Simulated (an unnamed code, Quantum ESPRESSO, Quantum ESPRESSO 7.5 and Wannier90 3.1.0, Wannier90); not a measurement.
**Ballistic channels from Wannier functions: straight Rh chain, spacing 2.14 Å**

Aim: a Wannier model and the conductance steps that follow from it, for this wire: straight Rh chain, spacing 2.14 Å.

Main program and level: Quantum ESPRESSO 7.5 and Wannier90 3.1.0; plane-wave DFT, PBE, PseudoDojo norm-conserving pseudopotentials (cross-check by the unnamed code with PAW datasets).

## Step 1: The structure

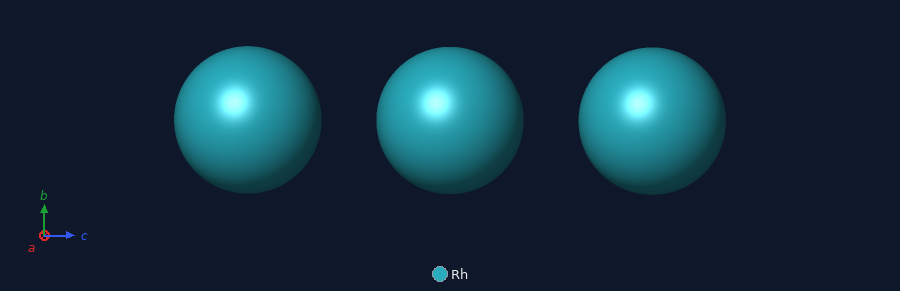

Start, viewed from the side, with the c axis across the page; rhodium blue. 1×1×2 cells are drawn. Some periodic images of atoms are drawn too.

The cell holds 1 atom: 1 Rh. Cell: a = 8.000 Å, b = 8.000 Å, c = 2.139 Å, α = 90.0°, β = 90.0°, γ = 90.0°. Vacuum lies along a and b. The structure's axis is c.

## Step 2: SCF with pw.x

scf.in reads:

```
&control
  prefix = 'scf'
  outdir = './out'
  pseudo_dir = './pseudo'
  calculation = 'scf'
  tprnfor = .true.
/
&system
  ibrav = 0
  nat = 1
  ntyp = 1
  ecutwfc = 80
  ecutrho = 320
  occupations = 'smearing'
  smearing = 'mv'
  degauss = 0.005
/
&electrons
  conv_thr = 1e-07
  mixing_beta = 0.4
  electron_maxstep = 120
  mixing_mode = 'local-TF'
/
ATOMIC_SPECIES
  Rh  102.9055  Rh.dojo-sr-pbe-0.4.1-standard.upf
CELL_PARAMETERS angstrom
  8.00000000000000 0.00000000000000 0.00000000000000
  0.00000000000000 8.00000000000000 0.00000000000000
  0.00000000000000 0.00000000000000 2.13900000000000
ATOMIC_POSITIONS crystal
  Rh  0.000000000000 0.000000000000 0.000000000000
K_POINTS automatic
  1 1 32 0 0 0
```

The run is started by

```console
> OMP_NUM_THREADS=1 mpirun -n 4 pw.x -nk 2 -in scf.in > scf.out
```

The program printed:

```text
Program PWSCF v.7.5 starts
[citation notice left out]

     Parallel version (MPI & OpenMP), running on       4 processor cores
     Number of MPI processes:                 4
     Threads/MPI process:                     1

     MPI processes distributed on     1 nodes
[...]
Current dimensions of program PWSCF are:
     Max number of different atomic species (ntypx) = 10
     Max number of k-points (npk) =  40000
     Max angular momentum in pseudopotentials (lmaxx) =  4
     Message from routine setup:
     using ibrav=0 with symmetry is DISCOURAGED, use correct ibrav instead

     K-points division:     npool     =       2
     R & G space division:  proc/nbgrp/npool/nimage =       2
     Subspace diagonalization in iterative solution of the eigenvalue problem:
     a serial algorithm will be used

     Parallelization info
     --------------------
     sticks:   dense  smooth     PW     G-vecs:    dense   smooth      PW
     Min        2906    2906    862                44637    44637    7180
     Max        2907    2907    863                44638    44638    7181
     Sum        5813    5813   1725                89275    89275   14361

     Using Slab Decomposition

     bravais-lattice index     =            0
     lattice parameter (alat)  =      15.1178  a.u.
     unit-cell volume          =     923.8200 (a.u.)^3
     number of atoms/cell      =            1
     number of atomic types    =            1
     number of electrons       =        17.00
     number of Kohn-Sham states=           13
     kinetic-energy cutoff     =      80.0000  Ry
     charge density cutoff     =     320.0000  Ry
     scf convergence threshold =      1.0E-07
     mixing beta               =       0.4000
     number of iterations used =            8  local-TF  mixing
     Exchange-correlation= PBE
                           (   1   4   3   4   0   0   0)

     celldm(1)=  15.117809  celldm(2)=   0.000000  celldm(3)=   0.000000
     celldm(4)=   0.000000  celldm(5)=   0.000000  celldm(6)=   0.000000

     crystal axes: (cart. coord. in units of alat)
               a(1) = (   1.000000   0.000000   0.000000 )
               a(2) = (   0.000000   1.000000   0.000000 )
               a(3) = (   0.000000   0.000000   0.267375 )

     reciprocal axes: (cart. coord. in units 2 pi/alat)
               b(1) = (  1.000000  0.000000  0.000000 )
               b(2) = (  0.000000  1.000000  0.000000 )
               b(3) = (  0.000000  0.000000  3.740065 )

     PseudoPot. # 1 for Rh read from file:
     ./pseudo/Rh.dojo-sr-pbe-0.4.1-standard.upf
     Pseudo is Norm-conserving + core correction, Zval = 17.0
     Generated using ONCVPSP code by D. R. Hamann
     Using radial grid of 1568 points,  6 beta functions with:
                l(1) =   0
                l(2) =   0
                l(3) =   1
                l(4) =   1
                l(5) =   2
                l(6) =   2

     atomic species   valence    mass     pseudopotential
     Rh               17.00   102.90550     Rh( 1.00)

     16 Sym. Ops., with inversion, found

   Cartesian axes

     site n.     atom                  positions (alat units)
         1        Rh     tau(   1) = (   0.0000000   0.0000000   0.0000000  )

     number of k points=    17  Marzari-Vanderbilt smearing, width (Ry)=  0.0050
                       cart. coord. in units 2pi/alat
        k(    1) = (   0.0000000   0.0000000   0.0000000), wk =   0.0625000
        k(    2) = (   0.0000000   0.0000000   0.1168770), wk =   0.1250000
        k(    3) = (   0.0000000   0.0000000   0.2337541), wk =   0.1250000
        k(    4) = (   0.0000000   0.0000000   0.3506311), wk =   0.1250000
        k(    5) = (   0.0000000   0.0000000   0.4675082), wk =   0.1250000
        k(    6) = (   0.0000000   0.0000000   0.5843852), wk =   0.1250000
        k(    7) = (   0.0000000   0.0000000   0.7012623), wk =   0.1250000
        k(    8) = (   0.0000000   0.0000000   0.8181393), wk =   0.1250000
        k(    9) = (   0.0000000   0.0000000   0.9350164), wk =   0.1250000
        k(   10) = (   0.0000000   0.0000000   1.0518934), wk =   0.1250000
[...]
k(   17) = (   0.0000000   0.0000000  -1.8700327), wk =   0.0625000

     Dense  grid:    89275 G-vectors     FFT dimensions: (  90,  90,  24)

     Estimated max dynamical RAM per process >      58.41 MB

     Estimated total dynamical RAM >     211.83 MB

     Initial potential from superposition of free atoms

     starting charge      16.9994, renormalised to      17.0000

     negative rho (up, down):  1.919E-06 0.000E+00
     Starting wfcs are   10 randomized atomic wfcs +    3 random wfcs

     total cpu time spent up to now is        0.4 secs

     per-process dynamical memory:    33.1 Mb

     Self-consistent Calculation

     iteration #  1     ecut=    80.00 Ry     beta= 0.40
     Davidson diagonalization with overlap
     ethr =  1.00E-02,  avg # of iterations =  6.8

     Threshold (ethr) on eigenvalues was too large:
     Diagonalizing with lowered threshold

     Davidson diagonalization with overlap
     ethr =  1.84E-04,  avg # of iterations =  2.5

     total cpu time spent up to now is        2.4 secs

     total energy              =    -234.33440451 Ry
     estimated scf accuracy    <       0.03131874 Ry

     iteration #  2     ecut=    80.00 Ry     beta= 0.40
[...]
Minimization algorithm failed to find Fermi energy: reverting to bisection
     Possible cause: smearing is larger than the electronic band-gap.

[...]
total energy              =    -234.32670376 Ry
     estimated scf accuracy    <       0.01379614 Ry

     iteration #  3     ecut=    80.00 Ry     beta= 0.40
[...]
total energy              =    -234.32916631 Ry
     estimated scf accuracy    <       0.00927739 Ry

     iteration #  4     ecut=    80.00 Ry     beta= 0.40
[...]
total energy              =    -234.32976240 Ry
     estimated scf accuracy    <       0.00116033 Ry

     iteration #  5     ecut=    80.00 Ry     beta= 0.40
[...]
total energy              =    -234.32917333 Ry
     estimated scf accuracy    <       0.00099858 Ry

     iteration #  6     ecut=    80.00 Ry     beta= 0.40
[...]
total energy              =    -234.33019940 Ry
     estimated scf accuracy    <       0.00318210 Ry

     iteration #  7     ecut=    80.00 Ry     beta= 0.40
[...]
total energy              =    -234.32988307 Ry
     estimated scf accuracy    <       0.00297902 Ry

     iteration #  8     ecut=    80.00 Ry     beta= 0.40
[...]
total energy              =    -234.32893270 Ry
     estimated scf accuracy    <       0.00170614 Ry

     iteration #  9     ecut=    80.00 Ry     beta= 0.40
[...]
total energy              =    -234.32985707 Ry
     estimated scf accuracy    <       0.00253393 Ry

     iteration # 10     ecut=    80.00 Ry     beta= 0.40
[...]
total energy              =    -234.32965255 Ry
     estimated scf accuracy    <       0.00151901 Ry

     iteration # 11     ecut=    80.00 Ry     beta= 0.40
[...]
total energy              =    -234.32947008 Ry
     estimated scf accuracy    <       0.00057084 Ry

     iteration # 12     ecut=    80.00 Ry     beta= 0.40
[...]
total energy              =    -234.32971481 Ry
     estimated scf accuracy    <       0.00038276 Ry

     iteration # 13     ecut=    80.00 Ry     beta= 0.40
[...]
total energy              =    -234.32957885 Ry
     estimated scf accuracy    <       0.00048042 Ry

     iteration # 14     ecut=    80.00 Ry     beta= 0.40
[...]
total energy              =    -234.32956119 Ry
     estimated scf accuracy    <       0.00013274 Ry

     iteration # 15     ecut=    80.00 Ry     beta= 0.40
[...]
total energy              =    -234.32957757 Ry
     estimated scf accuracy    <       0.00000276 Ry

     iteration # 16     ecut=    80.00 Ry     beta= 0.40
[...]
total energy              =    -234.32957664 Ry
     estimated scf accuracy    <       0.00000433 Ry

     iteration # 17     ecut=    80.00 Ry     beta= 0.40
[...]
total energy              =    -234.32957680 Ry
     estimated scf accuracy    <       0.00000076 Ry

     iteration # 18     ecut=    80.00 Ry     beta= 0.40
[...]
total energy              =    -234.32957684 Ry
     estimated scf accuracy    <       0.00000017 Ry

     iteration # 19     ecut=    80.00 Ry     beta= 0.40
[...]
End of self-consistent calculation

          k = 0.0000 0.0000 0.0000 ( 11171 PWs)   bands (ev):

   -80.9237 -48.2970 -48.2970 -48.0770  -9.2692  -4.2327  -4.2298  -3.7456
    -0.7818  -0.7818   0.4988   0.4988   2.3777

          k = 0.0000 0.0000 0.1169 ( 11199 PWs)   bands (ev):

   -80.9188 -48.2934 -48.2934 -48.1089  -9.1850  -4.2188  -4.2159  -3.7163
    -0.9712  -0.9712   0.6427   0.6427   2.4092

          k = 0.0000 0.0000 0.2338 ( 11211 PWs)   bands (ev):

   -80.9040 -48.2826 -48.2826 -48.2025  -8.9349  -4.1773  -4.1745  -3.6284
    -1.4052  -1.4052   0.9486   0.9486   2.5039

          k = 0.0000 0.0000 0.3506 ( 11195 PWs)   bands (ev):

   -80.8800 -48.3534 -48.2650 -48.2650  -8.5266  -4.1092  -4.1066  -3.4809
    -1.9474  -1.9474   1.3027   1.3027   2.6617

          k = 0.0000 0.0000 0.4675 ( 11187 PWs)   bands (ev):

   -80.8475 -48.5539 -48.2412 -48.2412  -7.9733  -4.0165  -4.0141  -3.2721
    -2.5424  -2.5424   1.6798   1.6798   2.8826

          k = 0.0000 0.0000 0.5844 ( 11143 PWs)   bands (ev):

   -80.8077 -48.7945 -48.2121 -48.2121  -7.2937  -3.9015  -3.8993  -3.1607
    -3.1607  -2.9987   2.0821   2.0821   3.1669

[...]
the Fermi energy is    -2.5671 ev

!    total energy              =    -234.32957687 Ry
     estimated scf accuracy    <       0.00000009 Ry
     smearing contrib. (-TS)   =      -0.00019083 Ry
     internal energy E=F+TS    =    -234.32938603 Ry

     The total energy is F=E-TS. E is the sum of the following terms:
     one-electron contribution =    -357.31919675 Ry
     hartree contribution      =     176.09863766 Ry
     xc contribution           =     -37.75678780 Ry
     ewald contribution        =     -15.35203915 Ry

     convergence has been achieved in  19 iterations

     Forces acting on atoms (cartesian axes, Ry/au):

     atom    1 type  1   force =     0.00000000    0.00000000    0.00000000

     Total force =     0.000000     Total SCF correction =     0.000000

[...]
=------------------------------------------------------------------------------=
   JOB DONE.
=------------------------------------------------------------------------------=
```

Run time: 18 s. Hardware: 4 MPI ranks of Arm Neoverse V2, shared host; peak memory 0.35 GiB.

Read from the output:

```
free energy  : -3188.2163 eV
Fermi energy : -2.567 eV
```

The program's own clock; routines nest. Time by routine:

```
  routine  wall time (s)  calls
    PWSCF           17.4      1
electrons           16.9      1
  c_bands          11.19     20
  cegterg          10.49    180
     fftw           10.2  12854
    h_psi           9.49    530
 vloc_psi           8.97    530
  mix_rho           2.86     20
 sum_band           2.26     20
     ffts            1.6   1528
 v_of_rho           0.54     20
 init_run           0.38      1
init_us_2           0.31    378
  wfcinit           0.26      1
```

The run needed 19 iterations to bring the estimated error under 1e-07 Ry.

## Step 3: Full uniform mesh without symmetry

Wannier90 needs the states on a whole uniform mesh, listed point by point, without symmetry.

nscf.in reads:

```
&control
  prefix = 'nscf'
  outdir = './out'
  pseudo_dir = './pseudo'
  calculation = 'nscf'
/
&system
  ibrav = 0
  nat = 1
  ntyp = 1
  ecutwfc = 80
  ecutrho = 320
  occupations = 'smearing'
  smearing = 'mv'
  degauss = 0.005
  nosym = .true.
  noinv = .true.
  nbnd = 37
/
&electrons
  conv_thr = 1e-08
  mixing_beta = 0.4
  electron_maxstep = 120
  mixing_mode = 'local-TF'
  diago_full_acc = .true.
/
ATOMIC_SPECIES
  Rh  102.9055  Rh.dojo-sr-pbe-0.4.1-standard.upf
CELL_PARAMETERS angstrom
  8.00000000000000 0.00000000000000 0.00000000000000
  0.00000000000000 8.00000000000000 0.00000000000000
  0.00000000000000 0.00000000000000 2.13900000000000
ATOMIC_POSITIONS crystal
  Rh  0.000000000000 0.000000000000 0.000000000000
K_POINTS crystal
16
  0.0000000000 0.0000000000 0.0000000000 0.0625
  0.0000000000 0.0000000000 0.0625000000 0.0625
  0.0000000000 0.0000000000 0.1250000000 0.0625
  0.0000000000 0.0000000000 0.1875000000 0.0625
  0.0000000000 0.0000000000 0.2500000000 0.0625
  0.0000000000 0.0000000000 0.3125000000 0.0625
  0.0000000000 0.0000000000 0.3750000000 0.0625
  0.0000000000 0.0000000000 0.4375000000 0.0625
  0.0000000000 0.0000000000 0.5000000000 0.0625
  0.0000000000 0.0000000000 0.5625000000 0.0625
  0.0000000000 0.0000000000 0.6250000000 0.0625
  0.0000000000 0.0000000000 0.6875000000 0.0625
  0.0000000000 0.0000000000 0.7500000000 0.0625
  0.0000000000 0.0000000000 0.8125000000 0.0625
  0.0000000000 0.0000000000 0.8750000000 0.0625
  0.0000000000 0.0000000000 0.9375000000 0.0625
```

The run is started by

```console
> cp -r out/scf.save out/nscf.save
> cp out/scf.xml out/nscf.xml
> OMP_NUM_THREADS=1 mpirun -n 4 pw.x -nk 1 -in nscf.in > nscf.out
```

The program printed:

```text
[banner, memory and clock lines left out]
Program PWSCF v.7.5 starts
[citation notice left out]

[...]
bravais-lattice index     =            0
     lattice parameter (alat)  =      15.1178  a.u.
     unit-cell volume          =     923.8200 (a.u.)^3
     number of atoms/cell      =            1
     number of atomic types    =            1
     number of electrons       =        17.00
     number of Kohn-Sham states=           37
     kinetic-energy cutoff     =      80.0000  Ry
     charge density cutoff     =     320.0000  Ry
     Exchange-correlation= PBE
                           (   1   4   3   4   0   0   0)

[...]
PseudoPot. # 1 for Rh read from file:
     ./pseudo/Rh.dojo-sr-pbe-0.4.1-standard.upf
     Pseudo is Norm-conserving + core correction, Zval = 17.0
     Generated using ONCVPSP code by D. R. Hamann
     Using radial grid of 1568 points,  6 beta functions with:
                l(1) =   0
                l(2) =   0
                l(3) =   1
                l(4) =   1
                l(5) =   2
                l(6) =   2

     atomic species   valence    mass     pseudopotential
     Rh               17.00   102.90550     Rh( 1.00)

     No symmetry found

[...]
number of k points=    16  Marzari-Vanderbilt smearing, width (Ry)=  0.0050
[...]
Dense  grid:    89275 G-vectors     FFT dimensions: (  90,  90,  24)

     The potential is recalculated from file :
     ./out/nscf.save/charge-density

     Starting wfcs are   10 randomized atomic wfcs +   27 random wfcs

     Band Structure Calculation
     Davidson diagonalization with overlap

     ethr =  5.88E-11,  avg # of iterations = 38.4

     End of band structure calculation

          k = 0.0000 0.0000 0.0000 ( 11171 PWs)   bands (ev):

   -80.9280 -48.3010 -48.3010 -48.0814  -9.2735  -4.2358  -4.2329  -3.7472
    -0.7859  -0.7859   0.4979   0.4979   2.3793   3.4564   5.0577   5.0577
     5.2902   5.7211   8.4356   8.4356   9.8909  10.0004  11.2442  11.2442
    12.2292  12.3688  12.5823  12.5823  12.7562  12.9845  18.2994  18.2994
    19.2783  19.2783  19.4119  19.5535  21.6861

          k = 0.0000 0.0000 0.2338 ( 11211 PWs)   bands (ev):

   -80.9083 -48.2866 -48.2866 -48.2069  -8.9391  -4.1804  -4.1776  -3.6300
    -1.4089  -1.4089   0.9474   0.9474   2.5055   3.5793   5.2139   5.2139
     5.4071   5.8478   8.6296   8.6296   9.9961  10.1228  11.3967  11.3967
    12.3320  12.4972  12.7173  12.7173  12.8775  13.1066  18.4698  18.4698
    19.4897  19.4897  19.5382  19.6535  21.7582

[...]
the Fermi energy is    -2.5717 ev
     (compare with:    -2.5671 eV, computed in scf)

[...]
```

Wall time 17 s (4 MPI ranks); peak memory 0.21 GiB; 69 s of CPU time.

Numbers from this step:

| Property | Result |
| --- | --- |
| Fermi energy | -2.572 eV |

The program's own clock; routines nest. Time by routine:

```
     routine  wall time (s)  calls
       PWSCF          16.87      1
   electrons           16.7      1
     c_bands           16.7      1
     cegterg          16.01     34
       h_psi           11.4    665
    vloc_psi          10.83    665
        fftw           10.1  24866
     cdiaghg           0.78    631
h_psi:calbec           0.27    665
      calbec           0.27    665
  add_vuspsi           0.24    665
       g_psi           0.12    615
    init_run           0.07      1
      hinit0           0.03      1
```

## Step 4: Neighbour list from wannier90 -pp, with dis_win_max − E_F = 9.0

A first try, with customary settings: the .win file sets projections and windows, and states in the frozen window are kept exactly.

wan_try.win reads:

```
num_wann = 9
num_bands = 37
num_iter = 200
num_print_cycles = 20
conv_tol = 1e-8
conv_window = 5
guiding_centres = true
dis_num_iter = 1500
dis_conv_tol = 1e-8
dis_win_min = -13.5671
dis_win_max = 6.4329
dis_froz_max = -1.0671
search_shells = 120
fermi_energy = -2.5671

transport = true
transport_mode = bulk
one_dim_axis = z
dist_cutoff = 17.01
dist_cutoff_mode = one_dim
tran_win_min = -4.0
tran_win_max = 2.0
tran_energy_step = 0.02

bands_plot = true
bands_num_points = 96
begin kpoint_path
G 0.0 0.0 0.0 Z 0.0 0.0 0.5
end kpoint_path

begin projections
Rh:s;p;d
end projections

begin unit_cell_cart
ang
  8.0000000000 0.0000000000 0.0000000000
  0.0000000000 8.0000000000 0.0000000000
  0.0000000000 0.0000000000 2.1390000000
end unit_cell_cart

begin atoms_frac
  Rh 0.0000000000 0.0000000000 0.0000000000
end atoms_frac

mp_grid = 1 1 16
begin kpoints
  0.0 0.0 0.0000000000
  0.0 0.0 0.0625000000
  0.0 0.0 0.1250000000
  0.0 0.0 0.1875000000
  0.0 0.0 0.2500000000
  0.0 0.0 0.3125000000
  0.0 0.0 0.3750000000
  0.0 0.0 0.4375000000
  0.0 0.0 0.5000000000
  0.0 0.0 0.5625000000
  0.0 0.0 0.6250000000
  0.0 0.0 0.6875000000
  0.0 0.0 0.7500000000
  0.0 0.0 0.8125000000
  0.0 0.0 0.8750000000
  0.0 0.0 0.9375000000
end kpoints
```

The run is started by

```console
> OMP_NUM_THREADS=1 wannier90.x -pp wan_try > wan_try.pp.log
```

## Step 5: Overlaps and projections

The follow-up step for that run.

wan_try.p2w.in reads:

```
&inputpp
  prefix = 'nscf'
  outdir = './out'
  seedname = 'wan_try'
  write_mmn = .true.
  write_amn = .true.
  write_unk = .false.
/
```

The run is started by

```console
> OMP_NUM_THREADS=1 mpirun -n 4 pw2wannier90.x -in wan_try.p2w.in > wan_try.p2w.out
```

It took 6.7 s on 4 MPI ranks; peak memory 0.19 GiB; 26 s of CPU time.

(Continued in part 2 of 6.)

[Logs are printed without paths, hosts, clocks, repeated set-up lines and the standing remarks that a program may print on its own settings, such as how far it seeks lower states.]

[Hosts, paths, dates, database ids (printed as entryN), source tags and the programs' standing remarks are cut or masked in the printed files.]

[Maps of the electrostatic potential energy from the unnamed code leave out the sawtooth potential of an applied field or a dipole correction, so their vacuum need not be flat; planar profiles and work functions include it.]
